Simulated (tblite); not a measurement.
Geometry relaxation, with input and output: C4H9FSi (part 1 of 2)

C4H9FSi, computed with GFN2-xTB geometry optimisation, gas phase (tblite 0.8.0).

It belongs to a series of runs on one base structure; here: constitutional isomer.

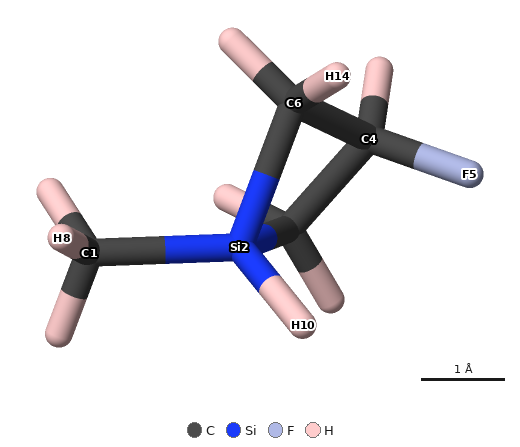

Figure 1. The input geometry (stick view, seen at a tilt; atoms are numbered from 1 in the order of the input).

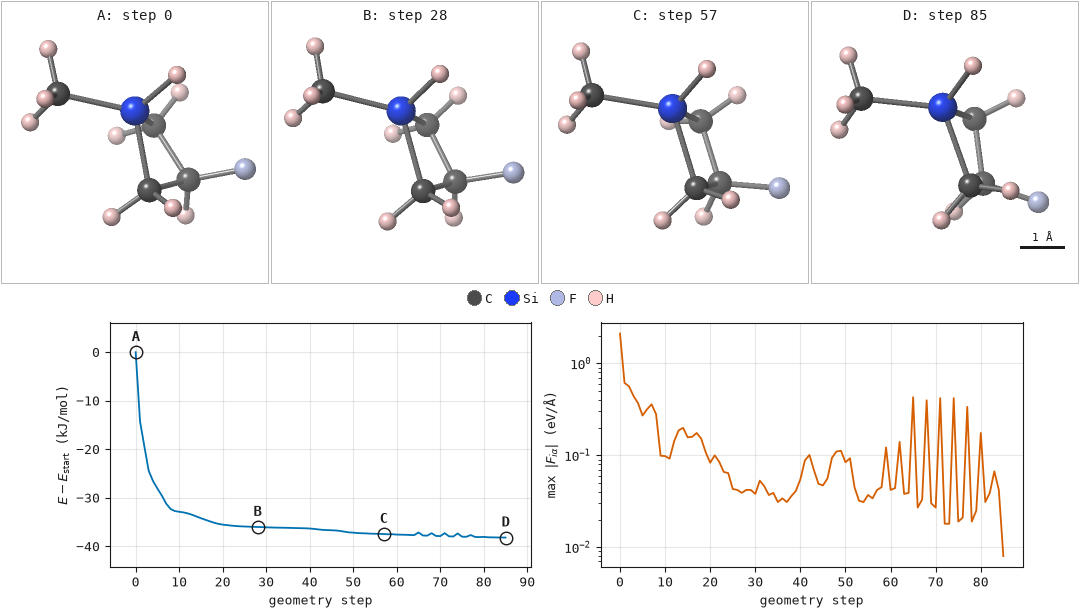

Figure 2. Frames of the relaxation (ball-and-stick view, seen at a tilt) above the curves, on which the letters mark them (steps are counted from 0).

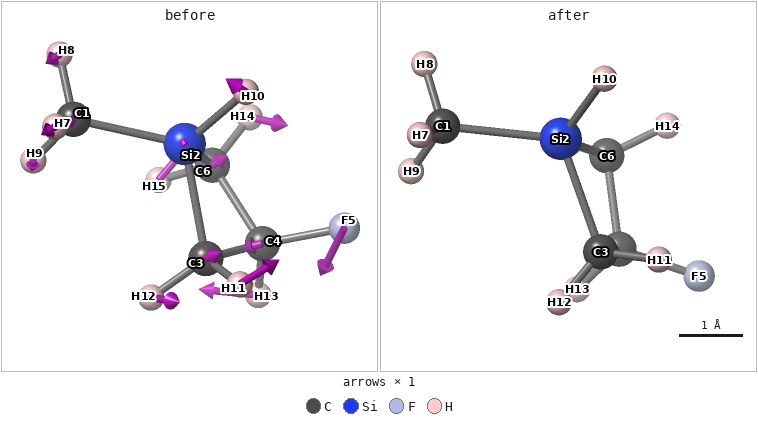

Figure 3. Before (left) and after (right) the relaxation, at one scale (ball-and-stick view, seen at a tilt). The pink arrows give the displacements, at true length. The atom that moves furthest after the best rigid fit is F5 (1.08 Å). Largest moves by element: F 1.08 Å, H 0.96 Å, C 0.38 Å, Si 0.11 Å. Among the contacts that change: C1–Si2 1.835 → 1.896 Å, Si2–C3 1.862 → 1.916 Å, C4–C6 1.571 → 1.535 Å, Si2–C6 1.884 → 1.916 Å. Among the angles that change: Si2–C6–H15 113.7° → 120.0°, C3–C4–C6 95.0° → 100.9°, C4–C6–H14 115.3° → 109.9°. Over 85 geometry steps the energy falls by 38.2 kJ/mol. Largest force component: 2.1 eV/Å at the start, 0.008 eV/Å at the end. (Atoms are counted from 1 in the order of the input.)

The input and output of the run follow.

The input
```
{"job": {"kind": "relax", "xc": "GFN2-xTB", "basis": "xTB"}, "charge": 0, "multiplicity": 1}
C      2.171600     0.034400     0.144000
Si     0.459100     0.687300     0.235600
C     -0.596900     0.156100    -1.202800
C     -1.728900    -0.195600    -0.182700
F     -2.598000     0.803800     0.101500
C     -0.748300    -0.544600     0.993400
H      2.771900     0.616500    -0.563300
H      2.673200     0.082800     1.120000
H      2.190200    -1.009000    -0.185800
H      0.295500     2.089600     0.689400
H     -0.875900     0.946600    -1.915100
H     -0.216700    -0.703900    -1.754600
H     -2.302100    -1.086400    -0.482200
H     -1.112000    -0.300700     1.990800
H     -0.387000    -1.568900     0.989900
```

The first line tells a small driver script what to run in tblite; the rest is the geometry in Å.

Launched with:
```bash
OMP_NUM_THREADS=1 python <driver script> task.json out
```

Log
```
step      E/eV     max force
  0    -532.53479    2.528
  1    -532.68236    0.749
  2    -532.73609    0.707
  3    -532.78826    0.484
  4    -532.81019    0.394
  5    -532.82596    0.362
  6    -532.84070    0.431
  7    -532.85793    0.385
  8    -532.86937    0.295
  9    -532.87397    0.119
 10    -532.87548    0.105
 11    -532.87689    0.113
 12    -532.87903    0.159
 13    -532.88201    0.193
 14    -532.88566    0.203
 15    -532.88926    0.191
 16    -532.89255    0.182
 17    -532.89576    0.176
 18    -532.89885    0.160
 19    -532.90131    0.120
 20    -532.90292    0.090
 21    -532.90403    0.109
 22    -532.90501    0.098
 23    -532.90589    0.069
 24    -532.90651    0.066
 25    -532.90693    0.043
 26    -532.90729    0.044
 27    -532.90762    0.047
 28    -532.90794    0.043
 29    -532.90826    0.043
 30    -532.90862    0.044
 31    -532.90898    0.058
 32    -532.90925    0.050
 33    -532.90943    0.040
 34    -532.90958    0.042
 35    -532.90978    0.036
 36    -532.91004    0.046
 37    -532.91030    0.042
 38    -532.91053    0.047
 39    -532.91078    0.056
 40    -532.91123    0.062
 41    -532.91204    0.093
 42    -532.91318    0.109
 43    -532.91412    0.079
 44    -532.91460    0.060
 45    -532.91491    0.064
 46    -532.91542    0.068
 47    -532.91643    0.116
 48    -532.91803    0.139
 49    -532.91942    0.133
 50    -532.92005    0.092
 51    -532.92088    0.113
 52    -532.92134    0.057
 53    -532.92166    0.045
 54    -532.92223    0.035
 55    -532.92241    0.040
 56    -532.92268    0.036
 57    -532.92303    0.045
 58    -532.92353    0.053
 59    -532.92340    0.135
 60    -532.92415    0.045
 61    -532.92440    0.046
 62    -532.92457    0.152
 63    -532.92504    0.039
 64    -532.92528    0.040
 65    -532.91974    0.452
 66    -532.92607    0.030
 67    -532.92645    0.034
 68    -532.92123    0.417
 69    -532.92704    0.030
 70    -532.92745    0.028
 71    -532.92115    0.437
 72    -532.92790    0.020
 73    -532.92823    0.024
 74    -532.92173    0.434
 75    -532.92862    0.024
 76    -532.92889    0.029
 77    -532.92515    0.348
 78    -532.92929    0.026
 79    -532.92954    0.030
 80    -532.92909    0.182
 81    -532.92995    0.036
 82    -532.93011    0.043
 83    -532.93030    0.071
 84    -532.93041    0.045
 85    -532.93053    0.009
```

Trajectory as extended XYZ (Å, eV, eV/Å), 32 of the 86 frames kept, from step=0 to step=85
```
15
Properties=species:S:1:pos:R:3:forces:R:3 step=0 energy=-532.53479
C     2.1716    0.0344    0.1440    1.7050  -0.3010   0.0600
Si    0.4591    0.6873    0.2356    0.1390   0.9100   0.6840
C    -0.5969    0.1561   -1.2028   -1.2110   1.0600  -0.6570
C    -1.7289   -0.1956   -0.1827    1.3770  -2.1110  -0.1910
F    -2.5980    0.8038    0.1015    0.2250   0.1810  -0.0360
C    -0.7483   -0.5446    0.9934   -0.6940   0.8880   0.4710
H     2.7719    0.6165   -0.5633   -0.0630  -0.2120   0.2400
H     2.6732    0.0828    1.1200   -0.1120  -0.0250  -0.4050
H     2.1902   -1.0090   -0.1858    0.0430   0.2530   0.0840
H     0.2955    2.0896    0.6894    0.0570  -0.3300  -0.1330
H    -0.8759    0.9466   -1.9151   -0.1280  -0.4570   0.0610
H    -0.2167   -0.7039   -1.7546   -0.3700   0.0680   0.1540
H    -2.3021   -1.0864   -0.4822   -0.3140   0.2960  -0.0440
H    -1.1120   -0.3007    1.9908   -0.3080  -0.2270  -0.1190
H    -0.3870   -1.5689    0.9899   -0.3470   0.0100  -0.1690
15
Properties=species:S:1:pos:R:3:forces:R:3 step=3 energy=-532.78826
C     2.2246    0.0268    0.1451   -0.1860   0.1230   0.0130
Si    0.4807    0.7127    0.2561    0.0240  -0.2530  -0.1850
C    -0.6318    0.1846   -1.2073    0.3210   0.0430   0.1120
C    -1.6836   -0.2642   -0.1879   -0.3660   0.3160  -0.0080
F    -2.5576    0.7841    0.0917    0.2450  -0.1730  -0.0370
C    -0.7624   -0.5165    1.0068    0.1590  -0.0470   0.0770
H     2.7871    0.6121   -0.5610    0.3430   0.0310  -0.0890
H     2.6856    0.0804    1.1153    0.3330  -0.0370   0.1410
H     2.1980   -1.0035   -0.1834    0.1490  -0.0950  -0.0210
H     0.2989    2.0857    0.6867    0.0480   0.2070   0.0640
H    -0.9061    0.9389   -1.9322   -0.4420  -0.0610  -0.0340
H    -0.2449   -0.6853   -1.7402   -0.0840   0.1090   0.0040
H    -2.3300   -1.0870   -0.4897   -0.0780  -0.1910  -0.0520
H    -1.1491   -0.3116    1.9960   -0.4140  -0.0410  -0.0350
H    -0.4137   -1.5492    0.9820   -0.0510   0.0700   0.0500
15
Properties=species:S:1:pos:R:3:forces:R:3 step=5 energy=-532.82596
C     2.2354    0.0301    0.1462    0.0570   0.0410   0.0170
Si    0.4894    0.7107    0.2546   -0.0780   0.0140  -0.0260
C    -0.6293    0.1952   -1.2031   -0.0040  -0.0180  -0.0610
C    -1.6840   -0.2722   -0.1901   -0.0500   0.1190  -0.0180
F    -2.5336    0.7711    0.0872   -0.2490   0.2500   0.0830
C    -0.7613   -0.5099    1.0140   -0.1130  -0.0620  -0.0230
H     2.8107    0.6113   -0.5637    0.1750  -0.0660   0.0560
H     2.7078    0.0776    1.1196    0.1790  -0.0250  -0.0650
H     2.2094   -1.0053   -0.1832    0.1450   0.0470   0.0210
H     0.3033    2.0938    0.6887    0.0830   0.0120   0.0030
H    -0.9412    0.9331   -1.9394   -0.2710  -0.1110   0.1550
H    -0.2584   -0.6735   -1.7359    0.0990  -0.0470  -0.1280
H    -2.3426   -1.0970   -0.4949    0.1650  -0.0190   0.0190
H    -1.1849   -0.3174    1.9955   -0.2340  -0.0050  -0.1480
H    -0.4251   -1.5396    0.9827    0.0960  -0.1300   0.1150
15
Properties=species:S:1:pos:R:3:forces:R:3 step=8 energy=-532.86937
C     2.2569    0.0386    0.1494    0.1660  -0.0470   0.0010
Si    0.4927    0.7101    0.2523    0.0400   0.0550   0.1170
C    -0.6334    0.1997   -1.2050   -0.2800  -0.0850  -0.0370
C    -1.6909   -0.2659   -0.1932    0.1190  -0.1450   0.0390
F    -2.5376    0.7848    0.0912   -0.1300  -0.0030  -0.0190
C    -0.7755   -0.5116    1.0162   -0.1080   0.0190  -0.0670
H     2.8608    0.6015   -0.5582   -0.0540  -0.0200   0.0820
H     2.7567    0.0717    1.1148   -0.0490   0.0360  -0.0910
H     2.2431   -0.9995   -0.1796    0.0530   0.0750   0.0240
H     0.3210    2.1028    0.6907    0.0850  -0.1350  -0.0450
H    -1.0185    0.9141   -1.9280    0.0200   0.0300   0.0720
H    -0.2605   -0.6643   -1.7486    0.0500   0.0070  -0.0740
H    -2.3341   -1.1068   -0.4980    0.0790   0.1740   0.0340
H    -1.2581   -0.3243    1.9738    0.0260   0.0230  -0.1110
H    -0.4271   -1.5427    1.0003   -0.0170   0.0170   0.0750
15
Properties=species:S:1:pos:R:3:forces:R:3 step=11 energy=-532.87689
C     2.2653    0.0383    0.1500   -0.0380   0.0070   0.0010
Si    0.4953    0.7072    0.2553    0.0060  -0.0920  -0.0660
C    -0.6454    0.1948   -1.2056    0.0860   0.0300   0.0100
C    -1.6898   -0.2689   -0.1911   -0.0560   0.0300  -0.0150
F    -2.5464    0.7828    0.0897   -0.0190  -0.0720  -0.0150
C    -0.7807   -0.5115    1.0129    0.0370   0.0030   0.0250
H     2.8664    0.6012   -0.5537    0.0000   0.0540  -0.0160
H     2.7627    0.0741    1.1115    0.0070   0.0320   0.0480
H     2.2533   -0.9963   -0.1782    0.0490  -0.0360  -0.0090
H     0.3312    2.0959    0.6885    0.0670  -0.0320  -0.0060
H    -1.0300    0.9149   -1.9209    0.0010   0.0430   0.0310
H    -0.2584   -0.6610   -1.7563   -0.0330   0.0340  -0.0320
H    -2.3304   -1.0998   -0.4968   -0.0740  -0.0580  -0.0130
H    -1.2682   -0.3221    1.9635   -0.0030   0.0580   0.0180
H    -0.4292   -1.5415    1.0093   -0.0290   0.0000   0.0390
15
Properties=species:S:1:pos:R:3:forces:R:3 step=14 energy=-532.88566
C     2.2765    0.0365    0.1510    0.0340  -0.0090  -0.0040
Si    0.5031    0.6825    0.2475   -0.0160   0.0440  -0.0480
C    -0.6526    0.1939   -1.2057    0.0730   0.0770  -0.0470
C    -1.6951   -0.2766   -0.1918   -0.0440  -0.0110  -0.0840
F    -2.5675    0.7593    0.0823   -0.0130   0.1050   0.0430
C    -0.7839   -0.5086    1.0128   -0.0890  -0.0490   0.0430
H     2.8694    0.6153   -0.5484   -0.0080   0.0060  -0.0120
H     2.7682    0.0881    1.1161   -0.0110  -0.0080   0.0090
H     2.2831   -0.9985   -0.1775    0.0810  -0.0100   0.0070
H     0.3674    2.0709    0.6814    0.0330   0.0440   0.0160
H    -1.0419    0.9310   -1.9013    0.0210   0.0340   0.0120
H    -0.2649   -0.6461   -1.7780   -0.0810  -0.0120  -0.0370
H    -2.3436   -1.0999   -0.4979    0.0290  -0.1990  -0.0300
H    -1.2797   -0.3010    1.9526    0.0010   0.0920   0.1240
H    -0.4429   -1.5388    1.0348   -0.0100  -0.1040   0.0100
15
Properties=species:S:1:pos:R:3:forces:R:3 step=16 energy=-532.89255
C     2.2890    0.0345    0.1516    0.0430  -0.0120  -0.0090
Si    0.5091    0.6631    0.2377   -0.0280   0.0610   0.0870
C    -0.6550    0.1976   -1.2085   -0.1330  -0.0280  -0.0240
C    -1.7037   -0.2839   -0.1978    0.0100  -0.0550   0.0020
F    -2.5861    0.7452    0.0783    0.0460   0.0650   0.0030
C    -0.7934   -0.5098    1.0154   -0.0950  -0.0280  -0.0110
H     2.8731    0.6280   -0.5445   -0.0080  -0.0360   0.0020
H     2.7737    0.0998    1.1209   -0.0290  -0.0290  -0.0350
H     2.3171   -1.0010   -0.1763    0.0840   0.0280   0.0190
H     0.4027    2.0526    0.6764    0.0040   0.0630   0.0150
H    -1.0530    0.9482   -1.8832    0.0510   0.0560  -0.0300
H    -0.2772   -0.6331   -1.8005   -0.0880  -0.0130  -0.0390
H    -2.3522   -1.1146   -0.5013    0.1590  -0.0840  -0.0250
H    -1.2916   -0.2755    1.9509    0.0530   0.0480   0.0400
H    -0.4569   -1.5430    1.0588   -0.0690  -0.0360   0.0050
15
Properties=species:S:1:pos:R:3:forces:R:3 step=19 energy=-532.90131
C     2.3012    0.0318    0.1509   -0.0660   0.0140   0.0000
Si    0.5102    0.6459    0.2356   -0.0200  -0.0390   0.0250
C    -0.6683    0.1990   -1.2130   -0.0150  -0.0250   0.0380
C    -1.7140   -0.2947   -0.2031    0.0310   0.0360   0.0660
F    -2.5993    0.7346    0.0733    0.0130  -0.0840  -0.0450
C    -0.8102   -0.5140    1.0182    0.0840   0.0380  -0.0060
H     2.8742    0.6384   -0.5419    0.0160  -0.0220  -0.0020
H     2.7741    0.1089    1.1239    0.0100  -0.0140  -0.0070
H     2.3631   -1.0023   -0.1733    0.0210   0.0070   0.0000
H     0.4397    2.0417    0.6735   -0.0310   0.0070   0.0020
H    -1.0538    0.9751   -1.8679    0.0060  -0.0050   0.0080
H    -0.3039   -0.6208   -1.8292   -0.0710   0.0120  -0.0120
H    -2.3419   -1.1426   -0.5085    0.1020   0.0580  -0.0010
H    -1.2926   -0.2417    1.9550    0.0270  -0.0350  -0.0790
H    -0.4830   -1.5515    1.0844   -0.1080   0.0510   0.0120
15
Properties=species:S:1:pos:R:3:forces:R:3 step=22 energy=-532.90501
C     2.3035    0.0311    0.1508    0.0350  -0.0140   0.0010
Si    0.5110    0.6352    0.2355    0.0540   0.0290  -0.0520
C    -0.6746    0.1991   -1.2123    0.0850   0.0470  -0.0100
C    -1.7136   -0.2972   -0.2005    0.0310   0.0250  -0.0350
F    -2.6080    0.7213    0.0667   -0.0650  -0.0040   0.0080
C    -0.8106   -0.5115    1.0192    0.0060   0.0080   0.0150
H     2.8761    0.6412   -0.5399   -0.0060  -0.0030   0.0000
H     2.7755    0.1124    1.1241    0.0010   0.0000   0.0040
H     2.3873   -1.0017   -0.1718   -0.0340  -0.0060  -0.0060
H     0.4546    2.0347    0.6717   -0.0480  -0.0260  -0.0030
H    -1.0552    0.9866   -1.8574   -0.0170  -0.0130   0.0340
H    -0.3244   -0.6136   -1.8449   -0.0320  -0.0090   0.0030
H    -2.3269   -1.1499   -0.5116    0.0250  -0.0180   0.0070
H    -1.2923   -0.2281    1.9492   -0.0200   0.0190   0.0300
H    -0.5066   -1.5518    1.0991   -0.0160  -0.0340   0.0040
15
Properties=species:S:1:pos:R:3:forces:R:3 step=25 energy=-532.90693
C     2.3092    0.0291    0.1507    0.0390  -0.0090  -0.0030
Si    0.5177    0.6298    0.2305    0.0100  -0.0140   0.0210
C    -0.6709    0.2034   -1.2126   -0.0420  -0.0060  -0.0090
C    -1.7104   -0.2957   -0.2017   -0.0070  -0.0110   0.0050
F    -2.6207    0.7104    0.0627   -0.0100  -0.0090  -0.0050
C    -0.8099   -0.5087    1.0213   -0.0240   0.0020   0.0010
H     2.8777    0.6430   -0.5389    0.0230   0.0020  -0.0120
H     2.7773    0.1147    1.1251    0.0130  -0.0060   0.0100
H     2.3990   -1.0026   -0.1718   -0.0330  -0.0200  -0.0070
H     0.4584    2.0271    0.6701   -0.0430  -0.0010  -0.0020
H    -1.0586    0.9941   -1.8471   -0.0010   0.0410  -0.0050
H    -0.3411   -0.6094   -1.8551    0.0240  -0.0010  -0.0010
H    -2.3133   -1.1561   -0.5129    0.0260  -0.0090  -0.0040
H    -1.2946   -0.2165    1.9481    0.0050   0.0310   0.0110
H    -0.5242   -1.5546    1.1095    0.0200   0.0100  -0.0020
15
Properties=species:S:1:pos:R:3:forces:R:3 step=27 energy=-532.90762
C     2.3127    0.0278    0.1504   -0.0250   0.0070  -0.0020
Si    0.5204    0.6296    0.2305   -0.0310  -0.0320   0.0150
C    -0.6706    0.2049   -1.2133   -0.0240  -0.0060   0.0120
C    -1.7091   -0.2947   -0.2018   -0.0220  -0.0040   0.0210
F    -2.6241    0.7083    0.0619    0.0080  -0.0280  -0.0140
C    -0.8104   -0.5077    1.0223    0.0150   0.0110   0.0020
H     2.8794    0.6423   -0.5402    0.0330  -0.0130  -0.0040
H     2.7783    0.1135    1.1260    0.0270  -0.0140  -0.0030
H     2.3954   -1.0045   -0.1726   -0.0070  -0.0070  -0.0010
H     0.4512    2.0267    0.6702   -0.0270  -0.0040  -0.0020
H    -1.0583    0.9976   -1.8460    0.0080   0.0220  -0.0010
H    -0.3432   -0.6099   -1.8555    0.0210   0.0250   0.0000
H    -2.3064   -1.1583   -0.5133    0.0000  -0.0110  -0.0090
H    -1.2935   -0.2128    1.9500    0.0130   0.0150  -0.0200
H    -0.5261   -1.5549    1.1097    0.0110   0.0390   0.0070
15
Properties=species:S:1:pos:R:3:forces:R:3 step=30 energy=-532.90862
C     2.3172    0.0263    0.1498   -0.0270   0.0020   0.0010
Si    0.5221    0.6241    0.2309   -0.0020   0.0380  -0.0220
C    -0.6737    0.2075   -1.2131    0.0320   0.0180   0.0110
C    -1.7098   -0.2959   -0.2008    0.0050  -0.0150  -0.0250
F    -2.6322    0.6990    0.0582   -0.0150  -0.0040   0.0020
C    -0.8110   -0.5043    1.0239   -0.0030   0.0030  -0.0060
H     2.8869    0.6399   -0.5411   -0.0060  -0.0380   0.0170
H     2.7844    0.1109    1.1259    0.0040  -0.0220  -0.0330
H     2.3941   -1.0075   -0.1734    0.0130   0.0240   0.0080
H     0.4413    2.0216    0.6688   -0.0060  -0.0050   0.0010
H    -1.0587    1.0072   -1.8407    0.0130  -0.0230   0.0210
H    -0.3456   -0.6042   -1.8595    0.0000   0.0370  -0.0020
H    -2.2969   -1.1646   -0.5153   -0.0240  -0.0240   0.0000
H    -1.2925   -0.2015    1.9492    0.0040   0.0080   0.0000
H    -0.5299   -1.5508    1.1153    0.0120   0.0010   0.0250
15
Properties=species:S:1:pos:R:3:forces:R:3 step=33 energy=-532.90943
C     2.3191    0.0249    0.1494    0.0100  -0.0130  -0.0020
Si    0.5237    0.6207    0.2286    0.0110   0.0270   0.0070
C    -0.6746    0.2114   -1.2117   -0.0010  -0.0030  -0.0060
C    -1.7110   -0.2999   -0.2026    0.0120  -0.0100  -0.0060
F    -2.6429    0.6872    0.0540   -0.0040  -0.0120  -0.0030
C    -0.8128   -0.5010    1.0247   -0.0020  -0.0040  -0.0030
H     2.8935    0.6349   -0.5399   -0.0190  -0.0040  -0.0120
H     2.7908    0.1073    1.1229   -0.0170  -0.0090   0.0070
H     2.3994   -1.0080   -0.1732   -0.0080  -0.0130  -0.0060
H     0.4367    2.0155    0.6675    0.0070   0.0370   0.0120
H    -1.0590    1.0161   -1.8315   -0.0070   0.0050   0.0040
H    -0.3494   -0.5928   -1.8669    0.0120   0.0020  -0.0180
H    -2.2913   -1.1744   -0.5175    0.0040   0.0030   0.0040
H    -1.2924   -0.1872    1.9473   -0.0060   0.0020  -0.0010
H    -0.5342   -1.5468    1.1270    0.0090  -0.0090   0.0230
```

Cost: the GFN2-xTB geometry optimisation behind this (15 atoms in its input) needed 0.78 s of wall time on one thread of Arm Neoverse N1, with a peak memory of 0.18 GiB. The host was shared with other jobs, which can slow a run.
